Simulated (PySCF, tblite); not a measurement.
**C2H4O3Se, a complex of two parts: infrared bands, interaction energy, NMR shifts, spin-spin couplings, core binding energies and electronic excitations**

What infrared bands, interaction energy, NMR shifts, spin-spin couplings, core binding energies and electronic excitations should one expect for `O=[Se]=O` with `C1CO1`?

Computed with tblite 0.8.0 and PySCF 2.14.0; each step states its level. No surroundings beyond the atoms listed, unless a continuum is named. Atoms count from 0, parts from 1.

### 1 The system as given

10 atoms, charge 0, multiplicity 1; geometry: rigid parts in contact. Parts: 1 = atoms 0–2, `O=[Se]=O`, charge 0; 2 = atoms 3–9, `C1CO1`, charge 0.

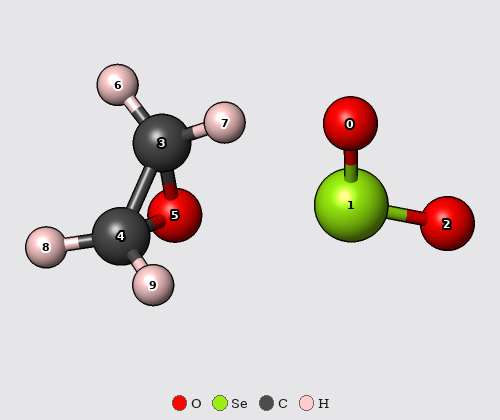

The starting geometry (oxygen red, selenium green, carbon dark grey, hydrogen pink), atoms numbered.

### 2 Bringing the parts together with GFN1-xTB

The job: settings as JSON, then the geometry in Å.

```
{"job": {"kind": "dock", "xc": "GFN1-xTB", "basis": "xTB"}, "charge": 0, "multiplicity": 1, "parts": [{"atoms": "0-2", "charge": 0, "multiplicity": 1}, {"atoms": "3-9", "charge": 0, "multiplicity": 1}]}
O     -1.311602    -0.407953     0.065547
Se     0.249183    -0.380321     0.310065
O      1.062418     0.788274    -0.375611
C     -1.823752    -2.694386     1.569257
C     -1.186182    -2.885641     2.869037
O     -0.450121    -2.504279     1.743567
H     -2.105816    -3.559241     0.972095
H     -2.402051    -1.792785     1.377220
H     -0.995383    -3.892436     3.235550
H     -1.291206    -2.125820     3.641071
```

Level: GFN1-xTB search for minima from random contacts, gas phase.

Launch:

```console
> OMP_NUM_THREADS=1 python cluster_run.py task.json out
```

One launch serves the whole session: the jobs run in the order shown.

Log:

```text
step      E/eV     max force
  0    -644.42356    0.913
  1    -644.43681    0.336
  2    -644.44165    0.308
  3    -644.45156    0.224
  4    -644.45535    0.214
  5    -644.45935    0.260
  6    -644.46511    0.315
  7    -644.47775    0.395
  8    -644.49891    0.522
  9    -644.52220    0.980
 10    -644.55727    0.885
 11    -644.60791    0.576
 12    -644.60667    1.946
 13    -644.65700    0.737
 14    -644.68472    0.483
 15    -644.72454    1.224
 16    -644.74090    0.560
 17    -644.75551    0.458
 18    -644.77410    0.802
 19    -644.79404    0.625
 20    -644.82221    0.770
 21    -644.83635    0.894
 22    -644.85516    0.448
 23    -644.86565    0.288
 24    -644.87822    0.212
 25    -644.88475    0.232
 26    -644.89184    0.247
 27    -644.90101    0.377
 28    -644.91542    0.321
 29    -644.93574    0.483
 30    -644.96191    0.580
 31    -644.98925    0.464
 32    -645.01001    0.722
 33    -645.03436    0.366
 34    -645.05097    0.370
 35    -645.06919    0.407
 36    -645.09443    0.534
 37    -645.09512    0.818
 38    -645.13600    0.573
 39    -645.15764    0.536
 40    -645.18769    0.575
 41    -645.20059    0.546
 42    -645.21279    0.378
 43    -645.21699    0.195
 44    -645.21969    0.223
 45    -645.22201    0.208
 46    -645.22520    0.131
 47    -645.22661    0.105
 48    -645.22720    0.079
 49    -645.22777    0.068
 50    -645.22831    0.062
 51    -645.22868    0.042
 52    -645.22895    0.047
 53    -645.22923    0.056
 54    -645.22955    0.057
 55    -645.22980    0.041
 56    -645.22994    0.032
 57    -645.23007    0.036
 58    -645.23028    0.052
 59    -645.23067    0.085
 60    -645.23126    0.110
 61    -645.23191    0.101
 62    -645.23250    0.073
 63    -645.23314    0.084
 64    -645.23408    0.103
 65    -645.23539    0.139
 66    -645.23667    0.127
 67    -645.23739    0.103
 68    -645.23759    0.125
 69    -645.23824    0.073
 70    -645.23864    0.059
 71    -645.23931    0.076
 72    -645.23995    0.042
 73    -645.24058    0.052
 74    -645.24085    0.114
 75    -645.24107    0.048
 76    -645.24126    0.031
 77    -645.24156    0.033
 78    -645.24163    0.027
 79    -645.24167    0.022
 80    -645.24171    0.025
 81    -645.24177    0.028
 82    -645.24181    0.022
 83    -645.24183    0.010

distinct minima (kcal/mol above the lowest): 0.00 23.54
binding energy -26.345 kcal/mol
```

The steps of the relaxation:

| step | energy from step 0 (eV) | largest force (eV/Å) |
| --- | --- | --- |
| 0 | 0.0000 | 0.9125 |
| 3 | -0.0280 | 0.2236 |
| 6 | -0.0416 | 0.3145 |
| 9 | -0.0986 | 0.9797 |
| 12 | -0.1831 | 1.9463 |
| 15 | -0.3010 | 1.2244 |
| 18 | -0.3505 | 0.8027 |
| 21 | -0.4128 | 0.8936 |
| 24 | -0.4547 | 0.2118 |
| 27 | -0.4775 | 0.3761 |
| 30 | -0.5384 | 0.5796 |
| 33 | -0.6108 | 0.3660 |
| 36 | -0.6709 | 0.5341 |
| 39 | -0.7341 | 0.5360 |
| 42 | -0.7892 | 0.3788 |
| 45 | -0.7985 | 0.2074 |
| 48 | -0.8036 | 0.0793 |
| 51 | -0.8051 | 0.0422 |
| 54 | -0.8060 | 0.0574 |
| 57 | -0.8065 | 0.0366 |
| 60 | -0.8077 | 0.1100 |
| 63 | -0.8096 | 0.0833 |
| 66 | -0.8131 | 0.1273 |
| 69 | -0.8147 | 0.0728 |
| 72 | -0.8164 | 0.0424 |
| 75 | -0.8175 | 0.0477 |
| 78 | -0.8181 | 0.0268 |
| 81 | -0.8182 | 0.0277 |
| 83 | -0.8183 | 0.0104 |

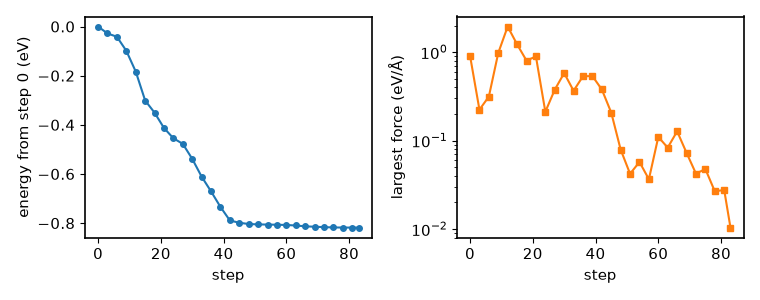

Energy and largest force along the relaxation.

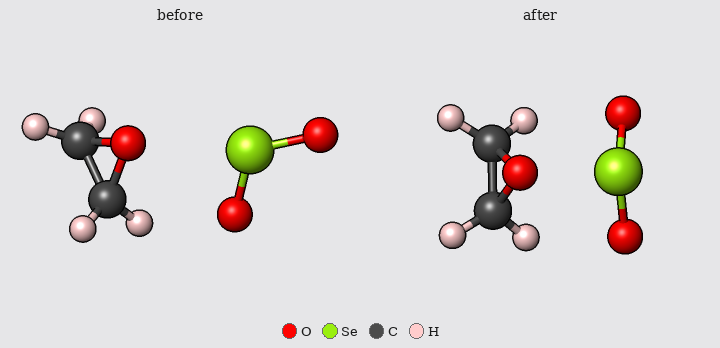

The geometry before (left) and after (right).

Distances of close pairs at the start and the end, largest changes first:

| bond | before (Å) | after (Å) | change (Å) |
| --- | --- | --- | --- |
| Se1–O2 | 1.580 | 1.594 | +0.014 |
| O0–Se1 | 1.580 | 1.594 | +0.014 |
| C3–O5 | 1.398 | 1.410 | +0.012 |
| C4–O5 | 1.398 | 1.410 | +0.012 |
| C3–C4 | 1.460 | 1.457 | -0.003 |
| C4–H8 | 1.088 | 1.086 | -0.002 |
| C3–H6 | 1.088 | 1.086 | -0.002 |
| C4–H9 | 1.088 | 1.087 | -0.001 |

Contacts between the parts in the structure taken on (a selection, picked against the atoms' radii; other short pairs can be missing):

| atoms | distance (Å) | kind (by distance and angle) | angle (°) |
| --- | --- | --- | --- |
| Se1···O5 | 2.14 | inside the van der Waals sum | – |

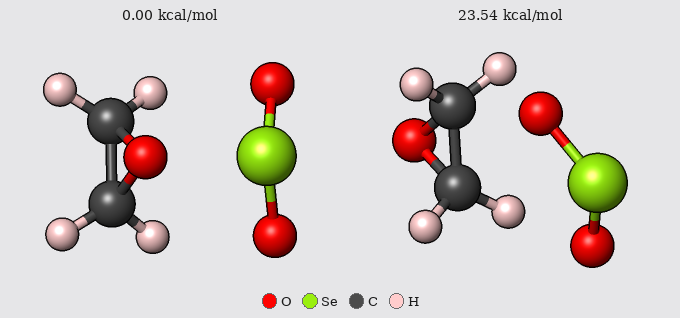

The minima found from 4 starts, with xTB energies counted from the lowest.

### 3 Harmonic vibrations: GFN1-xTB

The job: settings as JSON, then the geometry in Å.

```
{"job": {"kind": "ir", "xc": "GFN1-xTB", "basis": "xTB"}, "charge": 0, "multiplicity": 1, "parts": [{"atoms": "0-2", "charge": 0, "multiplicity": 1}, {"atoms": "3-9", "charge": 0, "multiplicity": 1}]}
O     -1.521638    -0.351973    -0.184013
Se    -0.040812    -0.767049     0.235743
O      0.480214    -0.080430     1.577008
C     -1.901359    -2.678602     1.542793
C     -0.809762    -2.533768     2.496923
O     -0.558582    -2.644044     1.114054
H     -2.376980    -3.643629     1.395699
H     -2.483473    -1.809320     1.248168
H     -0.463452    -3.389305     3.068914
H     -0.578668    -1.556470     2.912509
```

Level: GFN1-xTB harmonic vibrations, gas phase.

Log:

```text
mode    cm-1     km/mol
  1      55.7     10.56
  2     189.5      0.91
  3     210.6     25.80
  4     267.2      2.97
  5     274.5     74.92
  6     353.1     51.11
  7     379.2     89.06
  8     790.6      5.38
  9     956.9    119.28
 10     974.4      0.37
 11     988.6     86.55
 12     992.2    366.38
 13    1059.6      1.86
 14    1110.3      2.46
 15    1112.1      0.00
 16    1127.4      0.48
 17    1173.0     13.17
 18    1309.8     38.60
 19    1406.4     10.00
 20    1477.7     10.64
 21    3064.7      0.81
 22    3066.5     14.29
 23    3113.3      3.83
 24    3128.6      1.15
```

The strongest bands and the atoms that carry them:

| cm⁻¹ | km/mol | atoms |
| --- | --- | --- |
| 274 | 74.9 | Se1 40 %, O2 18 %, O0 18 % |
| 353 | 51.1 | O5 42 %, O2 19 %, O0 19 % |
| 379 | 89.1 | O5 33 %, O2 21 %, O0 21 %, Se1 17 % |
| 957 | 119.3 | O2 45 %, O0 44 %, Se1 11 % |
| 989 | 86.5 | O5 35 %, C4 14 %, C3 13 %, H7 10 % |
| 992 | 366.4 | O0 38 %, O2 37 %, Se1 22 % |

Strongest bands of the parts alone (cm⁻¹, km/mol): part 1: 357 (60), 985 (73), 1032 (299); part 2: 1000 (48), 1339 (26), 3095 (41). Tight-binding stretches of bonds to Ge, As and heavier atoms can be hundreds of cm⁻¹ off.

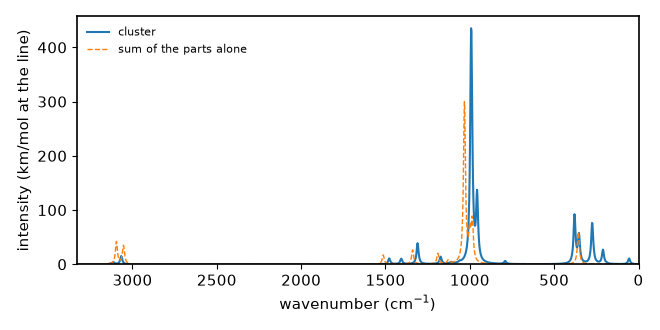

Infrared spectrum, unscaled, lines 14 cm⁻¹ wide, with the parts alone dashed.

On forming the cluster at 298.15 K and 1 atm (harmonic, kcal/mol): zero-point energy +1.71, all enthalpy terms beyond the electronic energy +1.36, −TΔS +11.28.

### 4 Interaction energy: PBE0-D3(BJ)/def2-SVPD

Same as in step 3 but for these lines:

```diff
@@ -1,2 +1,2 @@
-{"job": {"kind": "ir", "xc": "GFN1-xTB", "basis": "xTB"}, "charge": 0, "multiplicity": 1, "parts": [{"atoms": "0-2", "charge": 0, "multiplicity": 1}, {"atoms": "3-9", "charge": 0, "multiplicity": 1}]}
+{"job": {"kind": "inter", "xc": "PBE0", "basis": "def2-SVPD", "disp": "d3bj", "pairs": false}, "charge": 0, "multiplicity": 1, "parts": [{"atoms": "0-2", "charge": 0, "multiplicity": 1}, {"atoms": "3-9", "charge": 0, "multiplicity": 1}]}
 O     -1.521638    -0.351973    -0.184013
```

Method: PBE0-D3(BJ)/def2-SVPD interaction energy, counterpoise and uncorrected, gas phase.

Log:

```text
part 1, own basis, geometry of the cluster
coarse grid: 17696 points
cycle   1  E = -2550.8236437546  dE = -1.634e-01  |g| = 1.103e+00  |ddm| = 2.509e+00
cycle   2  E = -2549.7595887176  dE =  1.064e+00  |g| = 2.499e+00  |ddm| = 2.862e+00
cycle   3  E = -2551.0822635906  dE = -1.323e+00  |g| = 6.432e-02  |ddm| = 2.017e+00
cycle   4  E = -2551.0829555967  dE = -6.920e-04  |g| = 3.995e-02  |ddm| = 1.448e-01
cycle   5  E = -2551.0832928598  dE = -3.373e-04  |g| = 1.092e-02  |ddm| = 3.524e-02
cycle   6  E = -2551.0832888706  dE =  3.989e-06  |g| = 1.145e-02  |ddm| = 1.483e-02
cycle   7  E = -2551.0833160509  dE = -2.718e-05  |g| = 1.809e-03  |ddm| = 8.718e-03
cycle   8  E = -2551.0833167506  dE = -6.997e-07  |g| = 1.285e-04  |ddm| = 1.608e-03
final grid: 35496 points
cycle   9  E = -2551.0833176035  dE = -4.293e-09  |g| = 1.805e-04  |ddm| = 4.420e-04
cycle  10  E = -2551.0833175770  dE =  2.644e-08  |g| = 4.072e-04  |ddm| = 4.662e-04
cycle  11  E = -2551.0833176108  dE = -3.380e-08  |g| = 2.132e-05  |ddm| = 2.983e-04
cycle  12  E = -2551.0833176108  dE =  5.457e-11  |g| = 2.761e-05  |ddm| = 3.325e-05
converged SCF energy = -2551.0833176108

part 2, own basis, geometry of the cluster
coarse grid: 5744 points
cycle   1  E = -153.4330927572  dE =  4.071e-01  |g| = 4.854e-01  |ddm| = 3.046e+00
cycle   2  E = -153.3369027324  dE =  9.619e-02  |g| = 8.608e-01  |ddm| = 1.112e+00
cycle   3  E = -153.4810934707  dE = -1.442e-01  |g| = 4.037e-02  |ddm| = 6.645e-01
cycle   4  E = -153.4813881179  dE = -2.946e-04  |g| = 1.458e-02  |ddm| = 5.168e-02
cycle   5  E = -153.4814373326  dE = -4.921e-05  |g| = 4.879e-03  |ddm| = 1.947e-02
cycle   6  E = -153.4814426147  dE = -5.282e-06  |g| = 1.745e-04  |ddm| = 4.712e-03
final grid: 55112 points
cycle   7  E = -153.5091166630  dE = -1.076e-05  |g| = 8.469e-03  |ddm| = 4.374e-02
cycle   8  E = -153.5090958511  dE =  2.081e-05  |g| = 1.353e-02  |ddm| = 1.623e-02
cycle   9  E = -153.5091305741  dE = -3.472e-05  |g| = 1.234e-03  |ddm| = 1.018e-02
cycle  10  E = -153.5091309252  dE = -3.510e-07  |g| = 7.192e-05  |ddm| = 1.129e-03
cycle  11  E = -153.5091309264  dE = -1.231e-09  |g| = 1.575e-05  |ddm| = 1.322e-04
cycle  12  E = -153.5091309265  dE = -5.895e-11  |g| = 4.175e-06  |ddm| = 2.509e-05
converged SCF energy = -153.5091309265

part 1, own basis, relaxed alone
coarse grid: 17696 points
cycle   1  E = -2550.8314701274  dE = -1.257e-01  |g| = 1.091e+00  |ddm| = 2.538e+00
cycle   2  E = -2549.8714128469  dE =  9.601e-01  |g| = 2.406e+00  |ddm| = 2.794e+00
cycle   3  E = -2551.0810232962  dE = -1.210e+00  |g| = 5.812e-02  |ddm| = 1.956e+00
cycle   4  E = -2551.0816312782  dE = -6.080e-04  |g| = 3.587e-02  |ddm| = 1.389e-01
cycle   5  E = -2551.0819060569  dE = -2.748e-04  |g| = 8.447e-03  |ddm| = 3.242e-02
cycle   6  E = -2551.0819012251  dE =  4.832e-06  |g| = 9.336e-03  |ddm| = 1.192e-02
cycle   7  E = -2551.0819191282  dE = -1.790e-05  |g| = 1.657e-03  |ddm| = 7.242e-03
cycle   8  E = -2551.0819197077  dE = -5.795e-07  |g| = 1.156e-04  |ddm| = 1.452e-03
final grid: 35496 points
cycle   9  E = -2551.0819409299  dE = -5.512e-09  |g| = 1.537e-04  |ddm| = 3.950e-04
cycle  10  E = -2551.0819409130  dE =  1.685e-08  |g| = 3.311e-04  |ddm| = 3.929e-04
cycle  11  E = -2551.0819409350  dE = -2.200e-08  |g| = 2.375e-05  |ddm| = 2.482e-04
cycle  12  E = -2551.0819409349  dE =  1.019e-10  |g| = 3.385e-05  |ddm| = 4.059e-05
cycle  13  E = -2551.0819409351  dE = -2.146e-10  |g| = 1.165e-06  |ddm| = 2.407e-05
converged SCF energy = -2551.0819409351

part 2, own basis, relaxed alone
coarse grid: 5744 points
cycle   1  E = -153.4360099816  dE =  4.250e-01  |g| = 4.725e-01  |ddm| = 3.021e+00
cycle   2  E = -153.3518400716  dE =  8.417e-02  |g| = 8.183e-01  |ddm| = 1.060e+00
cycle   3  E = -153.4813354432  dE = -1.295e-01  |g| = 4.004e-02  |ddm| = 6.300e-01
cycle   4  E = -153.4816239512  dE = -2.885e-04  |g| = 1.358e-02  |ddm| = 4.973e-02
cycle   5  E = -153.4816660057  dE = -4.205e-05  |g| = 4.831e-03  |ddm| = 1.839e-02
cycle   6  E = -153.4816712281  dE = -5.222e-06  |g| = 1.703e-04  |ddm| = 4.565e-03
final grid: 55112 points
cycle   7  E = -153.5094529634  dE = -9.564e-06  |g| = 8.743e-03  |ddm| = 4.461e-02
cycle   8  E = -153.5094316617  dE =  2.130e-05  |g| = 1.383e-02  |ddm| = 1.661e-02
cycle   9  E = -153.5094676034  dE = -3.594e-05  |g| = 1.174e-03  |ddm| = 1.032e-02
cycle  10  E = -153.5094679245  dE = -3.211e-07  |g| = 7.376e-05  |ddm| = 1.083e-03
cycle  11  E = -153.5094679258  dE = -1.286e-09  |g| = 1.492e-05  |ddm| = 1.409e-04
cycle  12  E = -153.5094679259  dE = -5.730e-11  |g| = 3.021e-06  |ddm| = 2.183e-05
converged SCF energy = -153.5094679259

cluster
final grid: 90608 points
cycle   1  E = -2704.5954788325  dE = -6.422e-02  |g| = 1.810e-01  |ddm| = 1.992e+00
cycle   2  E = -2704.5807232218  dE =  1.476e-02  |g| = 3.347e-01  |ddm| = 5.229e-01
cycle   3  E = -2704.6026395844  dE = -2.192e-02  |g| = 4.794e-02  |ddm| = 3.133e-01
cycle   4  E = -2704.6030885525  dE = -4.490e-04  |g| = 1.504e-02  |ddm| = 5.860e-02
cycle   5  E = -2704.6031300659  dE = -4.151e-05  |g| = 7.283e-03  |ddm| = 2.103e-02
cycle   6  E = -2704.6031409310  dE = -1.087e-05  |g| = 1.892e-03  |ddm| = 1.013e-02
cycle   7  E = -2704.6031416866  dE = -7.556e-07  |g| = 4.853e-04  |ddm| = 2.711e-03
cycle   8  E = -2704.6031416916  dE = -4.991e-09  |g| = 5.406e-04  |ddm| = 8.985e-04
cycle   9  E = -2704.6031417537  dE = -6.213e-08  |g| = 7.886e-05  |ddm| = 5.282e-04
cycle  10  E = -2704.6031417557  dE = -1.975e-09  |g| = 2.077e-05  |ddm| = 1.635e-04
cycle  11  E = -2704.6031417559  dE = -1.742e-10  |g| = 6.420e-06  |ddm| = 4.714e-05
converged SCF energy = -2704.6031417559

part 1 in the basis of the cluster
final grid: 90608 points
cycle   1  E = -2551.0854542478  dE = -2.136e-03  |g| = 3.528e-03  |ddm| = 1.397e+00
cycle   2  E = -2551.0854569476  dE = -2.700e-06  |g| = 2.161e-03  |ddm| = 5.473e-02
cycle   3  E = -2551.0854570142  dE = -6.655e-08  |g| = 2.201e-03  |ddm| = 4.607e-03
cycle   4  E = -2551.0854579347  dE = -9.205e-07  |g| = 4.565e-04  |ddm| = 2.087e-03
cycle   5  E = -2551.0854578973  dE =  3.744e-08  |g| = 6.211e-04  |ddm| = 8.680e-04
cycle   6  E = -2551.0854579776  dE = -8.029e-08  |g| = 1.840e-05  |ddm| = 4.936e-04
cycle   7  E = -2551.0854579777  dE = -8.367e-11  |g| = 3.248e-06  |ddm| = 3.540e-05
converged SCF energy = -2551.0854579777

part 2 in the basis of the cluster
final grid: 90608 points
cycle   1  E = -153.5103188568  dE = -1.186e-03  |g| = 2.716e-03  |ddm| = 9.065e-01
cycle   2  E = -153.5103213467  dE = -2.490e-06  |g| = 1.613e-03  |ddm| = 3.798e-02
cycle   3  E = -153.5103215491  dE = -2.024e-07  |g| = 1.259e-03  |ddm| = 2.814e-03
cycle   4  E = -153.5103218402  dE = -2.911e-07  |g| = 2.300e-04  |ddm| = 1.215e-03
cycle   5  E = -153.5103218513  dE = -1.114e-08  |g| = 3.111e-05  |ddm| = 2.525e-04
cycle   6  E = -153.5103218516  dE = -2.502e-10  |g| = 2.202e-06  |ddm| = 3.916e-05
converged SCF energy = -153.5103218516

Interaction energy (kcal/mol)
  counterpoise       -7.010
  uncorrected        -9.099
  dispersion part    -2.390
  deformation        -0.653
  binding            -7.663

Decomposition of the uncorrected value (kcal/mol)
  electrostatic     -58.550
  Pauli              96.945
  orbital           -45.104
  dispersion         -2.390

Charge of each part in the cluster: -0.204 0.204
```

Wall time 34 s (1 thread of Arm Neoverse V1, shared host); peak memory 0.6 GiB.

Contacts at this geometry (a selection, picked against the atoms' radii; other short pairs can be missing):

| atoms | distance (Å) | kind (by distance and angle) | angle (°) |
| --- | --- | --- | --- |
| Se1···O5 | 2.14 | inside the van der Waals sum | – |

The decomposition goes in steps from the parts' own densities: electrostatics between them unchanged, then the rise on making their orbitals orthogonal (called Pauli here; it holds the exchange-correlation between the parts too, so it can be small or negative at long range), then orbital relaxation, then the dispersion term. Charges of the parts share the cluster's density out in proportion to the parts' own densities.

The SCF energies in the log hold no dispersion term; the tabulated energies do.

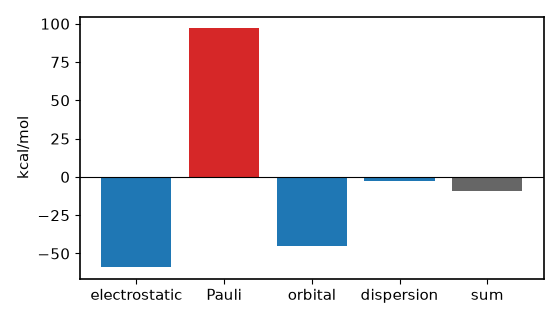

The terms of the uncorrected interaction energy.

The parts:

| part | SMILES | deformation (kcal/mol) | HOMO alone (eV) | charge in the cluster (e) |
| --- | --- | --- | --- | --- |
| 1 | O=[Se]=O | -0.86 | -9.34 | -0.204 |
| 2 | C1CO1 | 0.21 | -8.00 | 0.204 |

A deformation below zero shows that the part was relaxed at another level.

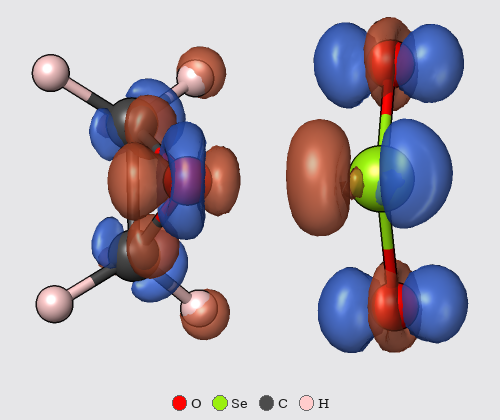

Density of the cluster less that of its parts, at ±0.04 e/Å³ (gain blue, loss red).

(Part 1 of 4 ends here.)
